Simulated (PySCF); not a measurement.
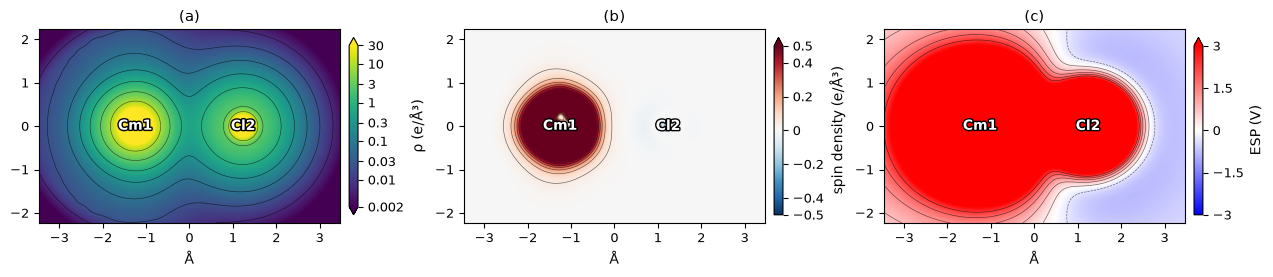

Figure. CmCl (octet). (a) total electron density; (b) spin density (α minus β); (c) electrostatic potential on a plane that holds the molecular axis.

Computed with PBE0/ANO-RCC-VDZP, spin-free X2C-1e, Gaussian nucleus, at a bond length of 2.484 Å (PySCF).

```
atom   x (Å)   y (Å)    z (Å)
  Cm  0.0000  0.0000  -0.3080
  Cl  0.0000  0.0000   2.1760
```

**Describe what can be read from this map.**

Atoms in the plane: Cm and Cl.
Cm–Cl (2.48 Å): the density is about 0.55 e/Å³ at the midpoint.
The unpaired spin (7 electrons) lies mostly on Cm1 (about 7.0), in electrons by Hirshfeld's partition.
Outside the dense part of the molecule the potential is most negative (−0.8 V) near Cl2.
